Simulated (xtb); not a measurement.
**GFN2-xTB run of C3H9BF− (SMILES CC(C)[BH2-]F)**

Aim: the energy change on altering one bond length of C3H9BF− at GFN2-xTB, from 2 runs. 

Program for the calculation: xtb 6.7.1.

2 further runs of the same task are left out: 2 set aside as unsound or not needed.

## (1) The structure to begin with

The species is C3H9BF− (14 atoms), meant as a singlet with charge -1. SMILES: `CC(C)[BH2-]F`. The coordinates come from a GFN2-xTB relaxation. This is one conformer, not always the lowest.

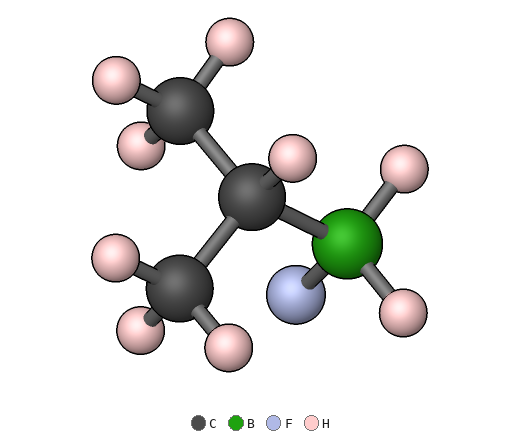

The structure, seen from a chosen angle (carbon dark grey, boron green, fluorine light blue, hydrogen pink).

## (2) Energy and forces at GFN2-xTB

coord reads:

```
$coord
     -1.362039001585      0.806591801774      2.278745144641  c
     -0.082448750817     -0.788299252888      0.242470759051  c
      2.750987703185     -0.241053464457      0.260271979145  c
     -1.348792021452     -0.312409522923     -2.588830304431  b
     -1.020338723730      2.309169735248     -3.305149889232  f
     -3.364355008716      0.341832558684      2.393357034100  h
     -1.199220198688      2.799648150894      1.795202023872  h
     -0.517539293751      0.521299848739      4.154600679512  h
     -0.342097120341     -2.790596362757      0.752054305817  h
      3.599777089322     -0.529047725850      2.133387411135  h
      3.720190437983     -1.462270075235     -1.084003596869  h
      3.079081952943      1.710239937309     -0.303206556696  h
     -3.617994049164     -0.750466935873     -2.547086254338  h
     -0.295194117928     -1.614638692664     -4.181812735707  h
$end
```

Command:

```
$ xtb coord --json --grad -c -1 --gfn 2 > xtb.out
```

Log (excerpt; [...] marks lines left out):

```text
* xtb version 6.7.1
[...]
          :  # basis functions                  29          :
[...]
          :  # electrons                        32          :
[...]
          :  Hamiltonian                  GFN2-xTB          :
[...]
          :  net charge                         -1          :
          :  unpaired electrons                  0          :
[...]
   *** convergence criteria satisfied after 11 iterations ***
[...]
         ::                     SUMMARY                     ::
         :::::::::::::::::::::::::::::::::::::::::::::::::::::
         :: total energy             -17.229978303388 Eh    ::
         :: gradient norm              0.000438464110 Eh/a0 ::
         :: HOMO-LUMO gap             12.072265084943 eV    ::
         ::.................................................::
         :: SCC energy               -17.398945319383 Eh    ::
         :: -> isotropic ES            0.172488526459 Eh    ::
         :: -> anisotropic ES          0.015535278614 Eh    ::
         :: -> anisotropic XC          0.003544120560 Eh    ::
         :: -> dispersion             -0.009284786719 Eh    ::
         :: repulsion energy           0.168967015995 Eh    ::
         :: add. restraining           0.000000000000 Eh    ::
         :: total charge              -1.000000000000 e     ::
         :::::::::::::::::::::::::::::::::::::::::::::::::::::
[...]
        16        2.0000           -0.1620564              -4.4098 (HOMO)
        17                          0.2815911               7.6625 (LUMO)
[...]
     #   Z          covCN         q      C6AA      α(0)
     1   6 c        3.753    -0.073    21.959     6.682
     2   6 c        3.755    -0.095    22.377     6.745
     3   6 c        3.753    -0.073    21.960     6.682
     4   5 b        3.427     0.315    16.680     6.804
     5   9 f        0.717    -0.481    14.592     4.511
     6   1 h        0.925    -0.002     3.091     2.749
     7   1 h        0.925     0.014     2.830     2.631
     8   1 h        0.923    -0.030     3.641     2.984
     9   1 h        0.923    -0.048     4.047     3.146
    10   1 h        0.923    -0.030     3.641     2.984
    11   1 h        0.925    -0.002     3.090     2.749
    12   1 h        0.925     0.014     2.829     2.630
    13   1 h        0.913    -0.254    15.931     6.243
    14   1 h        0.913    -0.254    15.930     6.243
[...]
     #   Z sym  total        # sym  WBO       # sym  WBO       # sym  WBO
 ---------------------------------------------------------------------------
     1   6 c    3.993 --     2 c    1.011     6 h    0.989     7 h    0.989
                             8 h    0.983
     2   6 c    3.888 --     1 c    1.011     3 c    1.011     9 h    0.974
                             4 b    0.868
     3   6 c    3.993 --     2 c    1.011    11 h    0.989    12 h    0.989
                            10 h    0.983
     4   5 b    3.488 --    14 h    0.910    13 h    0.910     2 c    0.868
                             5 f    0.774
     5   9 f    0.818 --     4 b    0.774
     6   1 h    1.000 --     1 c    0.989
     7   1 h    1.000 --     1 c    0.989
     8   1 h    0.999 --     1 c    0.983
     9   1 h    0.998 --     2 c    0.974
[...]
molecular dipole:
                 x           y           z       tot (Debye)
 q only:        0.914      -0.375       2.063
   full:        1.064      -0.371       2.368       6.665
molecular quadrupole (traceless):
[...]
          | TOTAL ENERGY              -17.229978303388 Eh   |
          | GRADIENT NORM               0.000438464110 Eh/α |
          | HOMO-LUMO GAP              12.072265084943 eV   |
           -------------------------------------------------
[...]
```

Standard error:

```text
normal termination of xtb
```

Wall time 0.035 s (1 thread of AMD EPYC 9R14 (Zen 4), shared host).

## (3) The distorted shape

.CHRG reads:

```
-1
```

.UHF reads:

```
0
```

geom.xyz reads:

```xyz
14

C     -0.99954700     0.77140600     1.62737000
C     -0.32241700    -0.07257400     0.54982000
C      1.17697300     0.21701600     0.55924000
B     -0.99253700     0.17925600    -0.94844000
F     -0.81872700     1.56653600    -1.32750000
H     -2.05912700     0.52546600     1.68802000
H     -0.91338700     1.82608600     1.37149000
H     -0.55265700     0.62043600     2.62003000
H     -0.45981700    -1.13214400     0.81948000
H      1.62613300     0.06461600     1.55045000
H      1.68985300    -0.42922400    -0.15212000
H      1.35059300     1.24959600     0.26106000
H     -2.19334700    -0.05255400    -0.92635000
H     -0.15621000    -0.85443000    -2.21292000
```

Command:

```
$ xtb --gfn 2 --grad --json -- geom.xyz > xtb.out 2> xtb.err
```

Log (excerpt; [...] marks lines left out):

```text
* xtb version 6.7.1
[...]
          :  # basis functions                  29          :
[...]
          :  # electrons                        32          :
[...]
          :  Hamiltonian                  GFN2-xTB          :
[...]
          :  net charge                         -1          :
          :  unpaired electrons                  0          :
[...]
   *** convergence criteria satisfied after 11 iterations ***
[...]
         ::                     SUMMARY                     ::
         :::::::::::::::::::::::::::::::::::::::::::::::::::::
         :: total energy             -17.192309924246 Eh    ::
         :: gradient norm              0.052013490038 Eh/a0 ::
         :: HOMO-LUMO gap              6.113108273685 eV    ::
         ::.................................................::
         :: SCC energy               -17.353744815709 Eh    ::
         :: -> isotropic ES            0.164283932260 Eh    ::
         :: -> anisotropic ES          0.016673117432 Eh    ::
         :: -> anisotropic XC          0.006091710383 Eh    ::
         :: -> dispersion             -0.013208117913 Eh    ::
         :: repulsion energy           0.161434891463 Eh    ::
         :: add. restraining           0.000000000000 Eh    ::
         :: total charge              -1.000000000000 e     ::
         :::::::::::::::::::::::::::::::::::::::::::::::::::::
[...]
        16        2.0000           -0.1765613              -4.8045 (HOMO)
        17                          0.0480913               1.3086 (LUMO)
[...]
molecular dipole:
                 x           y           z       tot (Debye)
 q only:        0.982      -0.292       2.330
   full:        1.157      -0.356       2.441       6.926
molecular quadrupole (traceless):
[...]
          | TOTAL ENERGY              -17.192309924246 Eh   |
          | GRADIENT NORM               0.052013490038 Eh/α |
          | HOMO-LUMO GAP               6.113108273685 eV   |
           -------------------------------------------------
[...]
```

Standard error:

```text
normal termination of xtb
```

Run time: 0.043 s. Hardware: 1 thread of AMD EPYC 9R14 (Zen 4), shared host.

## (4) Outcome

Level: GFN2-xTB.

| quantity | value |
| --- | --- |
| first shape: total energy | -17.22998 Eh |
| first shape: HOMO energy | -4.41 eV |
| first shape: LUMO energy | 7.66 eV |
| first shape: HOMO–LUMO gap | 12.07 eV |
| first shape: dispersion energy | -24.38 kJ/mol |
| first shape: largest force on an atom | 0.010 eV/Å |
| first shape: mean polarisability (D4 model) | 63.8 bohr³ |
| distorted shape: total energy | -17.19231 Eh |
| distorted shape: HOMO energy | -4.80 eV |
| distorted shape: LUMO energy | 1.31 eV |
| distorted shape: HOMO–LUMO gap | 6.11 eV |
| distorted shape: dispersion energy | -34.68 kJ/mol |
| distorted shape: largest force on an atom | 2.118 eV/Å |
| distorted shape: mean polarisability (D4 model) | 87.9 bohr³ |
| energy change with the B4–H14 bond stretched from 1.223 to 1.835 Å | 1.025 eV |

**Reading.** With the B4–H14 bond stretched from 1.223 to 1.835 Å the energy rises by 1.03 eV (24 kcal/mol). Mulliken charges (first shape) run from -0.48 on F5 to +0.31 on B4. Mulliken charges (distorted shape) run from -0.50 on H14 to +0.37 on B4.
